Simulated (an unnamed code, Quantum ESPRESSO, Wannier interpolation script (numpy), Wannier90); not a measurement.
# 1T MoClI monolayer: anomalous Hall and Nernst conductivities from Wannier functions, part 2 of 3

Wanted: a Wannier model of 1T MoClI monolayer with spin–orbit coupling, checked against the run, and its Hall response.

Quantum ESPRESSO and Wannier90; PBE with U = 1 eV on Mo, plane waves, spinors with spin–orbit coupling; Wannier interpolation.

So far. Step 4 (Self-consistent run): The run ends ferromagnetic, in the typed pattern.

### Step 8. Subspace and localisation

Level of this step: PBE+U plane-wave DFT on spinors with spin-orbit coupling, PseudoDojo norm-conserving fully relativistic potentials; Wannier functions (Wannier90).

Wannier90 first disentangles the subspace, then fixes the gauge.

Contents of w.win:

```
num_wann = 28
num_bands = 94
exclude_bands = 1-8
dis_win_max = 18.09
dis_froz_max = 3.42
dis_num_iter = 200
dis_conv_tol = 1e-7
dis_mix_ratio = 0.8
num_iter = 200
conv_tol = 1e-6
conv_window = 4
num_print_cycles = 50
guiding_centres = true
spinors = true
spn_formatted = true
write_u_matrices = true
begin projections
f=-0.000000,-0.000000,0.506902:s;d
f=0.333333,0.666667,0.590646:s;p
f=0.666667,0.333333,0.402452:s;p
end projections
begin unit_cell_cart
ang
 3.81672410 0.00000000 0.00000000
 -1.90836205 3.30538003 -0.00000000
 0.00000000 -0.00000000 16.13000000
end unit_cell_cart
begin atoms_frac
Mo -0.00000000 -0.00000000 0.50690202
Cl 0.33333333 0.66666667 0.59064569
I 0.66666667 0.33333333 0.40245229
end atoms_frac
mp_grid = 4 4 1
begin kpoints
 0.0000000000 0.0000000000 0.0000000000
 0.0000000000 0.2500000000 0.0000000000
 0.0000000000 0.5000000000 0.0000000000
 ... (the rest of the uniform mesh)
end kpoints
```

Command:

```sh
$ OMP_NUM_THREADS=1 mpirun -n 4 wannier90.x w > wannier90.out
```

Log:

```text
[excerpt: banners, tables of k-points and intermediate centres left out]
                                    SYSTEM
                                    ------
                              Lattice Vectors (Ang)
                    a_1     3.816724   0.000000   0.000000
                    a_2    -1.908362   3.305380  -0.000000
                    a_3     0.000000  -0.000000  16.130000
                   Unit Cell Volume:     203.49162  (Ang^3)
                        Reciprocal-Space Vectors (Ang^-1)
                    b_1     1.646225   0.950448   0.000000
                    b_2    -0.000000   1.900896   0.000000
                    b_3    -0.000000   0.000000   0.389534
 *----------------------------------------------------------------------------*
 |   Site       Fractional Coordinate          Cartesian Coordinate (Ang)     |
 +----------------------------------------------------------------------------+
 | mo   1   0.00000   0.00000   0.50690   |    0.00000  -0.00000   8.17633    |
 | cl   1   0.33333   0.66667   0.59065   |   -0.00000   2.20359   9.52711    |
 | i    1   0.66667   0.33333   0.40245   |    1.90836   1.10179   6.49156    |
 *----------------------------------------------------------------------------*
                                ------------
[... cut ...]
  WF centre and spread   10  ( -0.000070, -0.003753, -7.982795 )     1.62870566
  WF centre and spread   11  (  0.000032,  0.015242, -7.975372 )     1.43168962
  WF centre and spread   12  ( -0.000006,  0.001285, -7.984502 )     1.63119321
  WF centre and spread   13  ( -0.011094,  2.208615, -6.170902 )     0.93672540
  WF centre and spread   14  ( -0.009091,  2.209106, -6.164837 )     0.90715486
  WF centre and spread   15  ( -0.382995,  2.428841, -6.796553 )     0.98932907
  WF centre and spread   16  ( -0.382859,  2.428327, -6.789627 )     0.96084284
  WF centre and spread   17  (  0.394088,  2.423724, -6.778066 )     0.98898594
  WF centre and spread   18  (  0.392710,  2.422696, -6.774536 )     0.96094092
  WF centre and spread   19  (  0.000584,  1.752928, -6.780244 )     0.98880361
  WF centre and spread   20  ( -0.000302,  1.753827, -6.774355 )     0.96059406
  WF centre and spread   21  (  2.447403,  1.413019,  6.250191 )     1.40100742
  WF centre and spread   22  (  2.447621,  1.413171,  6.263836 )     1.40310693
  WF centre and spread   23  (  1.908347,  1.101859,  7.101483 )     1.62945456
  WF centre and spread   24  (  1.908343,  1.101949,  7.125187 )     1.47665732
  WF centre and spread   25  (  1.369339,  1.413007,  6.250190 )     1.40103213
  WF centre and spread   26  (  1.369078,  1.413209,  6.263818 )     1.40265573
  WF centre and spread   27  (  1.908361,  0.479376,  6.250264 )     1.40085477
  WF centre and spread   28  (  1.908351,  0.479035,  6.263905 )     1.40189396
  Sum of centres and spreads ( 15.267685, 26.441838,-67.025513 )    39.18750168
         Spreads (Ang^2)       Omega I      =    33.801009304
        ================       Omega D      =     0.079783431
                               Omega OD     =     5.306708941
    Final Spread (Ang^2)       Omega Total  =    39.187501676
 Writing checkpoint file w.chk... done
 *---------------------------------------------------------------------------*
 |                               PLOTTING                                    |
 *---------------------------------------------------------------------------*
 *===========================================================================*
 *===========================================================================*
 All done: wannier90 exiting
```

Wannier90's subspace iteration was stopped at its cap, which is common practice; the check of the interpolation is the first test of the model.

This step gave:

| Property | Result |
| --- | --- |
| gauge-invariant spread | 33.80 Å² |
| diagonal spread | 0.07978 Å² |
| off-diagonal spread | 5.307 Å² |
| total spread | 39.19 Å² |

### Step 9. Check of the interpolation

Before any sum the model is held against the path.

Contents of w.win:

```
(the same file with)
geninterp = true
```

Command:

```sh
$ OMP_NUM_THREADS=1 postw90.x w > geninterp.out
```

Log:

```text
[excerpt: banners, tables of k-points and intermediate centres left out]
                                    SYSTEM
                                    ------
                              Lattice Vectors (Ang)
                    a_1     3.816724   0.000000   0.000000
                    a_2    -1.908362   3.305380  -0.000000
                    a_3     0.000000  -0.000000  16.130000
                   Unit Cell Volume:     203.49162  (Ang^3)
                        Reciprocal-Space Vectors (Ang^-1)
                    b_1     1.646225   0.950448   0.000000
                    b_2    -0.000000   1.900896   0.000000
                    b_3    -0.000000   0.000000   0.389534
 *----------------------------------------------------------------------------*
 |   Site       Fractional Coordinate          Cartesian Coordinate (Ang)     |
 +----------------------------------------------------------------------------+
 | mo   1   0.00000   0.00000   0.50690   |    0.00000  -0.00000   8.17633    |
 | cl   1   0.33333   0.66667   0.59065   |   -0.00000   2.20359   9.52711    |
 | i    1   0.66667   0.33333   0.40245   |    1.90836   1.10179   6.49156    |
 *----------------------------------------------------------------------------*
 *-------------------------------- POSTW90 -----------------------------------*
 |  Number of Wannier Functions               :                28             |
 |  Number of electrons per state             :                 1             |
 |  Scissor shift applied to conduction bands :             0.000             |
 |  Number of valence bands                   :       not defined             |
 |  Fermi energy (eV)                         :             0.000             |
 |  Output verbosity (1=low, 5=high)          :                 1             |
[... cut ...]
 *----------------------------------------------------------------------------*
 *----------------------------------------------------------------------------*
 *------------------------Generic Band Interpolation--------------------------*
 |  Compute Properties at given k-points      :                 T             |
 |  Calculate band gradients                  :                 F             |
 |  Write data into a single file             :                 T             |
 *----------------------------------------------------------------------------*
 *---------------------------------- K-MESH ----------------------------------*
 +----------------------------------------------------------------------------+
 |                    Distance to Nearest-Neighbour Shells                    |
 |                    ------------------------------------                    |
 |          Shell             Distance (Ang^-1)          Multiplicity         |
 |          -----             -----------------          ------------         |
 +----------------------------------------------------------------------------+
 | The b-vectors are chosen automatically                                     |
 | The following shells are used:                       1,  2                 |
 +----------------------------------------------------------------------------+
 |                        Shell   # Nearest-Neighbours                        |
 |                        -----   --------------------                        |
 |                          1               2                                 |
 |                          2               6                                 |
 +----------------------------------------------------------------------------+
 | Completeness relation is fully satisfied [Eq. (B1), PRB 56, 12847 (1997)]  |
 +----------------------------------------------------------------------------+
 |                  b_k Vectors (Ang^-1) and Weights (Ang^2)                  |
 |                  ----------------------------------------                  |
 |            No.         b_k(x)      b_k(y)      b_k(z)        w_b           |
 |            ---        --------------------------------     --------        |
 +----------------------------------------------------------------------------+
 |                           b_k Directions (Ang^-1)                          |
 |                           -----------------------                          |
 |            No.           x           y           z                         |
 |            ---        --------------------------------                     |
 +----------------------------------------------------------------------------+
 Reading restart information from file w.chk :
 written on   at 22:35:19 ... done
 *---------------------------------------------------------------------------*
 |                      Generic Band Interpolation routines                  |
 *---------------------------------------------------------------------------*
 |                                All done.                                  |
 *---------------------------------------------------------------------------*
 *===========================================================================*
 *===========================================================================*
 All done: postw90 exiting
```

Wannier model against the run's bands. The electronic bands at the labelled points (eV, zero at the Fermi level; # counts the bands kept):

| point | #11 | #12 | #13 | #14 | #15 | #16 | #17 | #18 |
| --- | --- | --- | --- | --- | --- | --- | --- | --- |
| Γ | -2.08 | -2.04 | -1.71 | -0.44 | -0.35 | 0.26 | 1.08 | 1.30 |
| M | -2.48 | -1.26 | -1.10 | -0.85 | 0.94 | 1.20 | 1.33 | 1.66 |
| K | -1.77 | -1.36 | -1.18 | 0.34 | 0.58 | 0.61 | 0.76 | 1.43 |
| Γ | -2.08 | -2.04 | -1.71 | -0.44 | -0.35 | 0.26 | 1.08 | 1.30 |

The same for DFT:

| point | #11 | #12 | #13 | #14 | #15 | #16 | #17 | #18 |
| --- | --- | --- | --- | --- | --- | --- | --- | --- |
| Γ | -2.08 | -2.04 | -1.71 | -0.44 | -0.35 | 0.26 | 1.08 | 1.30 |
| M | -2.48 | -1.26 | -1.10 | -0.85 | 0.94 | 1.20 | 1.33 | 1.66 |
| K | -1.75 | -1.35 | -1.14 | 0.33 | 0.57 | 0.68 | 0.80 | 1.44 |
| Γ | -2.08 | -2.04 | -1.71 | -0.44 | -0.35 | 0.26 | 1.08 | 1.30 |

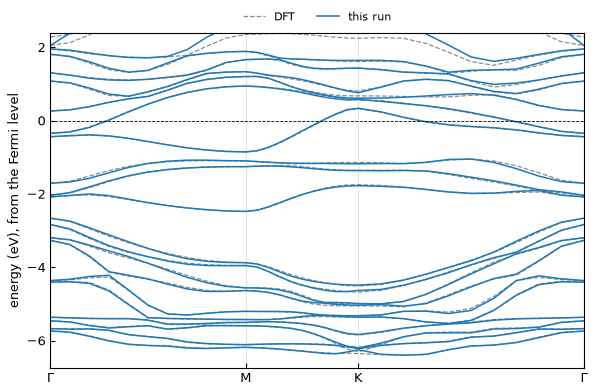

Electronic bands along the path; dashed: DFT.

Read from the output:

```
miss along the path near the Fermi energy, r.m.s.  : 0.0195 eV
miss along the path near the Fermi energy, largest : 0.0908 eV
```

### Step 10. Hall conductivity by postw90

postw90 sums the same curvature point by point at zero temperature, here on a coarse mesh as a check of size and sign.

Contents of w.win:

```
(the same file with)
berry = true
berry_task = ahc
berry_kmesh = 48 48 1
berry_curv_adpt_kmesh = 3
berry_curv_adpt_kmesh_thresh = 50
fermi_energy_min = 0.2393
fermi_energy_max = 2.2393
fermi_energy_step = 0.1
```

Command:

```sh
$ OMP_NUM_THREADS=1 mpirun -n 4 postw90.x w > ahc.out
```

Log:

```text
[excerpt: banners, tables of k-points and intermediate centres left out]
                                    SYSTEM
                                    ------
                              Lattice Vectors (Ang)
                    a_1     3.816724   0.000000   0.000000
                    a_2    -1.908362   3.305380  -0.000000
                    a_3     0.000000  -0.000000  16.130000
                   Unit Cell Volume:     203.49162  (Ang^3)
                        Reciprocal-Space Vectors (Ang^-1)
                    b_1     1.646225   0.950448   0.000000
                    b_2    -0.000000   1.900896   0.000000
                    b_3    -0.000000   0.000000   0.389534
 *----------------------------------------------------------------------------*
 |   Site       Fractional Coordinate          Cartesian Coordinate (Ang)     |
 +----------------------------------------------------------------------------+
 | mo   1   0.00000   0.00000   0.50690   |    0.00000  -0.00000   8.17633    |
 | cl   1   0.33333   0.66667   0.59065   |   -0.00000   2.20359   9.52711    |
 | i    1   0.66667   0.33333   0.40245   |    1.90836   1.10179   6.49156    |
 *----------------------------------------------------------------------------*
 *-------------------------------- POSTW90 -----------------------------------*
 |  Number of Wannier Functions               :                28             |
 |  Number of electrons per state             :                 1             |
 |  Scissor shift applied to conduction bands :             0.000             |
 |  Number of valence bands                   :       not defined             |
 |  Fermi energy     :      21 steps from    0.239 to    2.239 eV             |
 |  Output verbosity (1=low, 5=high)          :                 1             |
[... cut ...]
 ==========    -0.7003    -1.0724   -80.4064
 Fermi energy (ev):    1.2393
  Points triggering refinement:    8( 0.35%)
 AHC (S/cm)       x          y          z
 ==========    -0.6305    -0.2602   -66.6485
 Fermi energy (ev):    1.3393
  Points triggering refinement:    1( 0.04%)
 AHC (S/cm)       x          y          z
 ==========    -0.3751     0.0066   -62.7869
 Fermi energy (ev):    1.4393
  Points triggering refinement:    0( 0.00%)
 AHC (S/cm)       x          y          z
 ==========    -0.7960    -0.9167   -78.0203
 Fermi energy (ev):    1.5393
  Points triggering refinement:    0( 0.00%)
 AHC (S/cm)       x          y          z
 ==========    -1.0898    -1.4782  -109.5899
 Fermi energy (ev):    1.6393
  Points triggering refinement:    5( 0.22%)
 AHC (S/cm)       x          y          z
 ==========    -0.7141    -0.1726  -145.0506
 Fermi energy (ev):    1.7393
  Points triggering refinement:    5( 0.22%)
 AHC (S/cm)       x          y          z
 ==========    -0.4435    -0.1042  -168.9962
 Fermi energy (ev):    1.8393
  Points triggering refinement:   29( 1.26%)
 AHC (S/cm)       x          y          z
 ==========     1.2382    -0.0738  -284.2101
 Fermi energy (ev):    1.9393
  Points triggering refinement:   16( 0.69%)
 AHC (S/cm)       x          y          z
 ==========    -0.2709    -1.8733  -107.5108
 Fermi energy (ev):    2.0393
  Points triggering refinement:   49( 2.13%)
 AHC (S/cm)       x          y          z
 ==========     1.2014     1.6618   -54.5736
 Fermi energy (ev):    2.1393
  Points triggering refinement:   44( 1.91%)
 AHC (S/cm)       x          y          z
 ==========    -1.4665    -7.1265  -168.9632
 Fermi energy (ev):    2.2393
  Points triggering refinement:   18( 0.78%)
 AHC (S/cm)       x          y          z
 ==========     0.9912    -1.3344  -335.6698
 *===========================================================================*
 *===========================================================================*
 All done: postw90 exiting
```

T = 0 K, mesh [48, 48, 1]. Table of anomalous Hall conductivity, xy by shift of the Fermi energy, zero at the Fermi energy typed for the model:

| shift of the Fermi energy (eV) | anomalous Hall conductivity, xy (e²/h) |
| --- | --- |
| -1.000 | 0 |
| -0.900 | 0 |
| -0.800 | -0.002 |
| -0.700 | -0.006 |
| -0.600 | -0.01 |
| -0.500 | -0.011 |
| -0.400 | -0.149 |
| -0.300 | -0.298 |
| -0.200 | -0.138 |
| -0.100 | -0.335 |
| 0.000 | -0.277 |
| 0.100 | -0.261 |
| 0.200 | -0.325 |
| 0.300 | -0.456 |
| 0.400 | -0.604 |
| 0.500 | -0.704 |
| 0.600 | -1.18 |
| 0.700 | -0.448 |
| 0.800 | -0.227 |
| 0.900 | -0.704 |
| 1.000 | -1.40 |

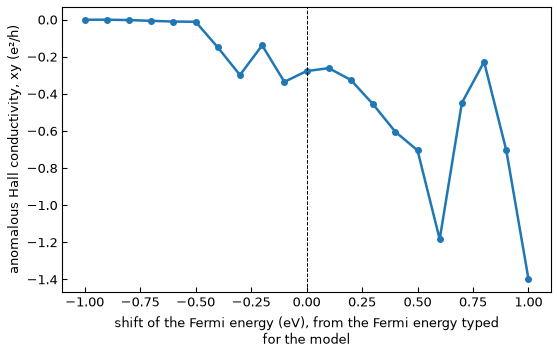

Anomalous Hall conductivity, xy, plotted against shift of the Fermi energy.

The scan is centred on the Fermi energy typed for the model. At zero temperature and on this coarse mesh it is a rough check: at zero shift it gives -0.277 against -0.322 from the script's dense sum.

(Part 2 of 3 ends here.)

[Logs and program files are shortened in this print: banners, set-up blocks, solver, clock and traceback lines can be left out without a mark of their own.]

[Logs are printed without paths, hosts, clocks, repeated set-up lines and the standing remarks that a program may print on its own settings, such as how far it seeks lower states.]

[Hosts, paths, dates, database ids (printed as entryN), source tags and the programs' standing remarks are cut or masked in the printed files.]

[Where a cell is said to come from a database of computed structures, the database is the Materials Project.]

[Lattice constants of own cells that a recipe calls measured were typed without a cited source.]

[This study's Quantum ESPRESSO runs used version 7.5.]
